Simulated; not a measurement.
# Single-point calculation of Nb$_{2}$Br$_{3}$

System: Nb$_{2}$Br$_{3}$ (5 atoms in the cell).
Method: DFT PBE, scalar-relativistic, plane waves, PAW, spin-polarised.

The structure was built on a prototype by a generator; it need not be a known phase. It belongs to a series of runs on one base structure; here: A-type sesquioxide type (P-3m1, No. 164). Figures and captions count atoms from 1; the log counts them from 0 in places.

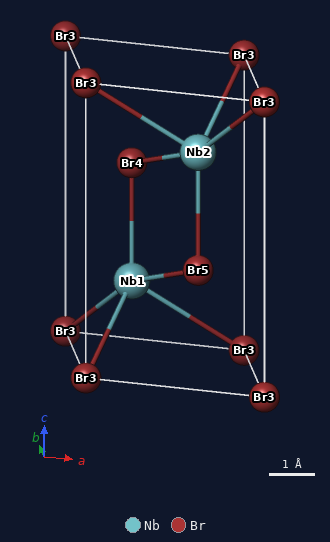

Figure 1. The input geometry (ball-and-stick view of the cell of the calculation, seen at an oblique angle; atoms are numbered from 1 in the order of the input).

## Results in brief

```tsv
quantity	value
outcome	converged
space group (tolerance 0.01 Å)	P-3m1 (164)
electrons treated	47
free energy	−17451.8145 eV
Fermi energy	11.025 eV
gap on the k-point mesh	none (metallic)
net moment of the cell	6.02 μB
integrated absolute moment	6.09 μB
pressure	4.59 GPa
largest force (length of the vector)	1.201 eV/Å
hardware	1 thread of Arm Neoverse V1, 24 GiB of memory available, shared host
wall time	17 s
peak memory	0.42 GiB
```

The program warns: spin is on but no starting moments are given.

## Input file
```yaml
crystal:
  lattice:
    - [4.4408492621, 0.0, 0.0]
    - [-2.2204246311, 3.8458882753, 0.0]
    - [0.0, 0.0, 6.9092400956]
  atoms:
    - { symbol: Nb, position: [0.3333333333, 0.6666666667, 0.245] }
    - { symbol: Nb, position: [0.6666666667, 0.3333333333, 0.755] }
    - { symbol: Br, position: [0.0, 0.0, 0.0] }
    - { symbol: Br, position: [0.3333333333, 0.6666666667, 0.645] }
    - { symbol: Br, position: [0.6666666667, 0.3333333333, 0.355] }
basis:
  ecutwfc: 420
kpoints:
  mp_grid: { grid: [6, 6, 4] }
hamiltonian:
  xc: pbe
scf:
  occupations: { method: gaussian, width: 0.1 }
  lower_state_search: "off"
output:
  forces: true
  stress: true
  eigenvalues: true
  populations: true
magnetization:
  spin_polarized: true
```

Launched with:
```bash
dft run input.yaml --threads 1 --pin off --max-ram 2560MiB --backend cpu --events-out ev --progress --plain --runs-dir out
```

## Output
```
band count auto-derived: 32 (N_el = 47.0; filled up to band 24; 29 by the electrons, moments and atoms)
Engine: dft, aarch64-unknown-linux-gnu
Pseudopotentials: kind: paw
Pseudopotential: Nb, paw, valence charge 13, recommended cutoff 420 eV (normal), Nb.paw
Pseudopotential: Br, paw, valence charge 7, recommended cutoff 420 eV (normal), Br.paw
Functional definition: PBE
  parameter kappa = 0.804
  parameter beta = 0.06672455060314922
  exchange = pbe_x(kappa = kappa, mu = beta*pi^2/3)
  correlation = pbe_c(beta = beta)
Crystal: 5 atoms, lattice volume = 118.003 Å³
Basis set: ecut = 420 eV, 2321 PW (Γ), exchange–correlation on 60×60×96 points (8 copies of the dense FFT grid, shifted against one another)
Bands: 32, of which v1, the nominal top of the filled ones, is band 24 counted from 1 (23 counted from 0)
Symmetry: 12 space group operations
Space group: P-3m1 (ITA 164), of the structure as read, at distance tolerance 4.9e-5 Å
k-points: 24 of 144
Non-local potential: Nb, projectors of the file, l = 0: 3, l = 1: 2, l = 2: 2, l = 3: 1
Non-local potential: Br, projectors of the file, l = 0: 2, l = 1: 2, l = 2: 2
PAW form: soft (Blöchl's): semilocal exchange-correlation on the pseudo side does not see the compensation charge
PAW one-centre angular grid: Nb, 590 points (default); XC on 64 Gauss nodes
PAW one-centre angular grid: Br, 110 points (default); XC on 64 Gauss nodes
Initial density: superposition of atomic densities (chi_scale 0.1, normalization cell, long waves kept (reshape's long-wave potential 0.03 eV rms))
Initial wavefunctions: pseudopotential atomic-orbital guess
Functional: x = pbe(κ = 0.804, μ = 0.2195149727645171), c = pbe(β = 0.06672455060314922)
SCF iter   1: F=—  HF=-17452.905747 eV  |F-HF|=—  |Δ(HF+E_count)|=         —  Δρ=3.15e-2 (↑3.15e-2 ↓3.15e-2)  dr2=6.98e0  dr2_m=0.00e0  M=0.000 μB ∫|m|=0.000 μB  β_m=0.30  ethr=3.10e-3  ⟨swp⟩=6.2  Hψ=3636  notcnv=0
preconditioner: auto → Kerker (q_TF=auto, 2.340 Å⁻¹)  [metal: Δε(μ)=0.011 eV  Ē_g=7.687 eV  σ=0.100 eV  W_gap=0.06  n_scr=22 (ndim 8)  ℏωp=19.0 eV  f_vac=0.003  D(μ)=9.99/eV (n_scr^D=110)]
spin=Collinear: Kerker preconditioning applied to the charge; magnetization (m = ρ↑ − ρ↓) channel mixes plain (no charge-response kernel on spin).
SCF iter   2: F=—  HF=-17451.860483 eV  |F-HF|=—  |Δ(HF+E_count)|=    1.05e0  Δρ=1.85e-2 (↑1.85e-2 ↓1.85e-2)  dr2=2.05e0  dr2_m=0.00e0  M=0.000 μB ∫|m|=0.000 μB  β_m=0.47  ethr=3.10e-3  ⟨swp⟩=2.0  Hψ=1186  notcnv=0  defer=39
SCF iter   3: F=—  HF=-17448.418374 eV  |F-HF|=—  |Δ(HF+E_count)|=    3.44e0  Δρ=5.88e-2 (↑5.88e-2 ↓5.63e-2)  dr2=2.66e-1  dr2_m=3.49e0  M=7.000 μB ∫|m|=7.000 μB  ethr=3.10e-3  ⟨swp⟩=2.0  Hψ=1187  notcnv=0  defer=39
Mixer restart at iter 3: flushing history
SCF iter   4: F=—  HF=-17451.833174 eV  |F-HF|=—  |Δ(HF+E_count)|=         —  Δρ=9.68e-3 (↑9.44e-3 ↓9.68e-3)  dr2=2.86e-1  dr2_m=3.02e-2  M=6.399 μB ∫|m|=6.424 μB  β_m=0.47  ethr=5.65e-4  ⟨swp⟩=4.4  Hψ=4402  notcnv=0  defer=101
SCF iter   5: F=—  HF=-17451.814983 eV  |F-HF|=—  |Δ(HF+E_count)|=   1.82e-2  Δρ=5.82e-3 (↑5.10e-3 ↓5.82e-3)  dr2=1.05e-1  dr2_m=1.12e-2  M=6.331 μB ∫|m|=6.369 μB  β_m=0.74  ethr=5.65e-4  ⟨swp⟩=2.0  Hψ=2007  notcnv=0  defer=55
SCF iter   6: F=—  HF=-17451.812856 eV  |F-HF|=—  |Δ(HF+E_count)|=   2.13e-3  Δρ=1.13e-3 (↑1.13e-3 ↓1.09e-3)  dr2=1.30e-2  dr2_m=6.59e-4  M=6.205 μB ∫|m|=6.269 μB  β_m=0.87  ethr=2.24e-4  ⟨swp⟩=2.2  Hψ=2152  notcnv=0  defer=55
SCF iter   7: F=—  HF=-17451.813399 eV  |F-HF|=—  |Δ(HF+E_count)|=   5.43e-4  Δρ=4.87e-4 (↑4.77e-4 ↓4.87e-4)  dr2=2.32e-3  dr2_m=1.05e-4  M=6.135 μB ∫|m|=6.203 μB  β_m=0.93  ethr=2.77e-5  ⟨swp⟩=2.1  Hψ=1966  notcnv=0  defer=55
SCF iter   8: F=—  HF=-17451.814257 eV  |F-HF|=—  |Δ(HF+E_count)|=   8.58e-4  Δρ=2.45e-4 (↑2.45e-4 ↓2.13e-4)  dr2=1.10e-4  dr2_m=3.57e-5  M=6.068 μB ∫|m|=6.135 μB  β_m=0.97  ethr=4.93e-6  ⟨swp⟩=2.0  Hψ=2082  notcnv=0  defer=55
SCF iter   9: F=—  HF=-17451.814484 eV  |F-HF|=—  |Δ(HF+E_count)|=   2.27e-4  Δρ=9.29e-5 (↑9.29e-5 ↓7.92e-5)  dr2=1.15e-5  dr2_m=5.75e-6  M=6.041 μB ∫|m|=6.107 μB  β_m=0.98  ethr=2.33e-7  ⟨swp⟩=2.1  Hψ=2433  notcnv=0  defer=55
SCF iter  10: F=—  HF=-17451.814503 eV  |F-HF|=—  |Δ(HF+E_count)|=   1.82e-5  Δρ=3.00e-5 (↑3.00e-5 ↓2.76e-5)  dr2=1.68e-6  dr2_m=6.71e-7  M=6.029 μB ∫|m|=6.096 μB  β_m=0.99  ethr=2.45e-8  ⟨swp⟩=2.1  Hψ=2574  notcnv=0  defer=55
SCF iter  11: F=—  HF=-17451.814505 eV  |F-HF|=—  |Δ(HF+E_count)|=   2.02e-6  Δρ=1.65e-5 (↑1.65e-5 ↓1.02e-5)  dr2=3.36e-7  dr2_m=1.49e-7  M=6.025 μB ∫|m|=6.092 μB  β_m=1.00  ethr=3.58e-9  ⟨swp⟩=2.5  Hψ=2494  notcnv=0  defer=55
SCF iter  12: F=-17451.814505 eV  HF=-17451.814505 eV  |F-HF|=7.04e-8  |Δ(HF+E_count)|=   5.97e-7  Δρ=2.90e-6 (↑2.84e-6 ↓2.90e-6)  dr2=3.53e-8  dr2_m=3.12e-9  M=6.023 μB ∫|m|=6.090 μB  ethr=2.13e-10  ⟨swp⟩=9.7  Hψ=7202  notcnv=0
SCF 1 converged in 12 iterations: F = -17451.814505 eV  dr2 = 3.53e-8
  greatest PAW one-centre occupation: 0.998 electrons in one spin orbital (limit 2), on the Nb atom at site 1 (counted from 0), in its partial waves of l = 0
```

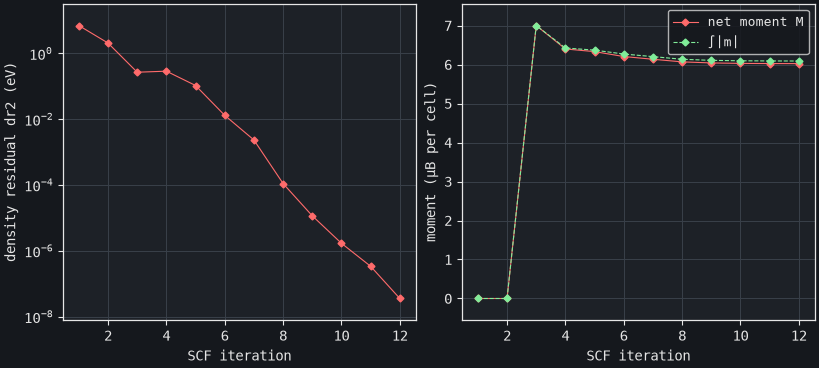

Figure 2. Convergence of the self-consistent field: density residual dr2 and magnetic moment against the SCF iteration. The residual falls almost steadily, with no more than small rises. The net moment goes from 0.0 to 6.0 μB per cell, with excursions between 0.0 and 7.0 on the way.

```
SCF converged after 12 iterations
Magnetization: 6.0233 μB (26.5116 up, 20.4884 down)
Absolute magnetization: 6.0904 μB (∫|ρ↑−ρ↓|, with the PAW one-centre terms)
Spin contamination: 0.0391 ħ² per cell (⟨S²⟩ above its minimum at these occupations)
Per-site moments (μB) at R_I (Å): [(1.917186251482839, 1.1031069879141342), (1.917186251482839, 1.1031069879141342), (0.05468529988536228, 1.267332888529213), (0.016334187140984866, 1.1031069879141342), (0.016334187140984686, 1.1031069879141342)]
Free energy (F): -17451.814505 eV
Harris-Foulkes:  -17451.814505 eV  (|F-HF|=7.04e-8)
Internal energy: -17451.783812 eV  (E = F + TS)
E sigma→0 (E₀):  -17451.799159 eV
Entropy (-TS):   -0.030693 eV (-6.139 meV/atom)
Fermi energy:    11.025193 eV
--- Per-component energies (eV) ---
  E_band       = -303.691787
  E_kinetic    = 1191.826679
  E_local      = -2647.235440  (includes V_loc(G=0)·N_el)
  E_nonlocal   = 461.013834
  E_hartree    = 838.856448
  E_xc         = -1141.679008
  E_vxc        = -733.442836  (∫ρ·V_xc dr)
  E_paw        = -12890.723692  (= ΣΔE_a)
  E_vpaw       = -253.569074  (= ΣTr[D̂ρ^β])
  E_aug_tail   = 0.000013  (compensation charges beyond the density's cutoff)
  E_ewald      = -3263.842647
  E_smearing   = -0.030693  (= −TS)
  E_closure    = -0.000000  (closes the sum)
  Σ components = -17451.814505   (vs F -17451.814505, Δ=0.00e0)
--- Forces (eV/Å), atoms counted from 1 ---
  atom   1  Nb    -0.00000000    -0.00000000    -1.20131375
  atom   2  Nb     0.00000000     0.00000000     1.20131375
  atom   3  Br     0.00000000     0.00000000     0.00000000
  atom   4  Br     0.00000000    -0.00000000     0.48204236
  atom   5  Br    -0.00000000     0.00000000    -0.48204236
  max |Σ_I F_I| component: 5.78e-19 eV/Å
--- Stress (GPa, compression-positive) ---
        4.075073       0.000000       0.000000
        0.000000       4.075073      -0.000000
        0.000000      -0.000000       5.627758
  P = ⅓ Tr σ = 4.5926 GPa (45.926 kbar)
--- Band table (eV; the first three rows and the last of 48) ---
  k-point 0 ↑: bands = ["-45.1129", "-45.1114", "-21.3814", "-21.3559", "-21.3559", "-21.3501", "-21.3501", "-21.3422", "-7.4513", "-6.4488", "-6.0797", "3.8488", "3.9654", "3.9654", "4.3143", "4.4097", "4.4097", "6.3280", "6.3280", "6.9159", "9.0789", "9.0789", "9.5807", "10.1756", "10.1756", "10.6727", "11.0467", "11.7038", "11.7038", "12.8125", "12.8125", "13.8927"]
  k-point 1 ↑: bands = ["-45.1127", "-45.1116", "-21.3761", "-21.3551", "-21.3551", "-21.3509", "-21.3509", "-21.3476", "-7.3940", "-6.6089", "-5.9720", "3.5037", "3.8223", "3.8223", "4.6419", "4.6419", "4.8090", "6.2067", "6.2067", "6.4439", "9.2524", "9.2524", "9.9137", "9.9286", "9.9286", "11.0177", "11.5749", "11.9181", "11.9181", "12.8698", "12.8698", "13.6232"]
  k-point 2 ↑: bands = ["-45.1122", "-45.1121", "-21.3667", "-21.3572", "-21.3536", "-21.3536", "-21.3524", "-21.3524", "-7.3199", "-6.7510", "-5.8993", "3.3107", "3.7319", "3.7319", "4.8407", "4.8407", "5.3632", "5.8305", "6.0705", "6.0705", "9.4824", "9.4824", "9.6796", "9.6796", "10.0938", "11.6528", "11.9927", "11.9927", "12.4327", "13.0947", "13.0947", "13.3127"]
  k-point 23 ↓: bands = ["-43.7079", "-43.7079", "-19.8112", "-19.8112", "-19.7968", "-19.7958", "-19.6657", "-19.6657", "-6.6834", "-6.6834", "-6.0855", "3.4734", "3.4734", "3.6055", "5.6150", "5.6150", "5.6199", "5.8527", "5.9029", "5.9029", "11.1702", "11.2151", "12.1179", "12.1230", "12.1230", "12.5439", "12.5439", "13.0317", "13.0317", "13.5261", "15.4887", "15.4887"]
--- Löwdin populations: 5 sites ---
  site symbol       q [e]    m [muB]
     0     Nb     12.8274     2.8870
     1     Nb     12.8274     2.8870
     2     Br      7.1426     0.0250
     3     Br      6.9225     0.0119
     4     Br      6.9225     0.0119
  spilling = 0.007610 (of n_electrons = 47.000000)
```

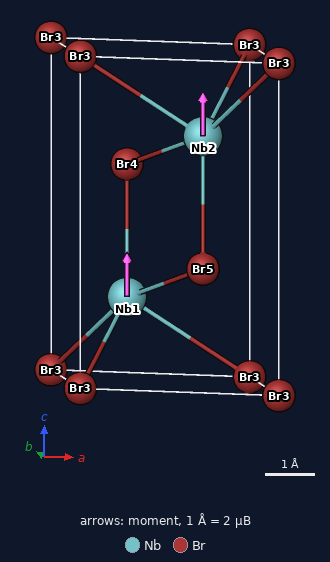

Figure 3. Magnetic moments of the sites as pink arrows (ball-and-stick view of the cell of the calculation, seen at an oblique angle; atoms are numbered from 1 in the order of the input); small moments hardly show. The run is collinear, so the axis drawn is arbitrary. Site moments: Nb1, Nb2 (1.92 μB); Br3 (0.05 μB). They are counted near the atoms and needn't add up to the moment of the cell.

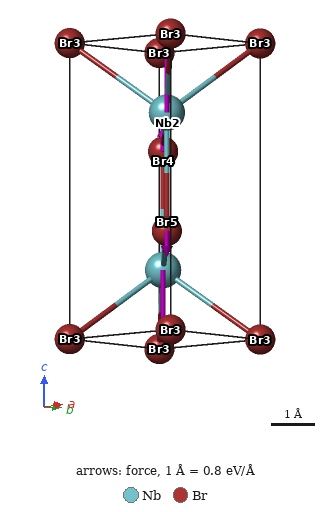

Figure 4. Forces on the atoms as pink arrows (ball-and-stick view of the cell of the calculation, seen at an oblique angle; atoms are numbered from 1 in the order of the input). The largest act on Nb1, Nb2 (1.20 eV/Å); Br4, Br5 (0.48 eV/Å). The geometry is not a stationary point of this energy.
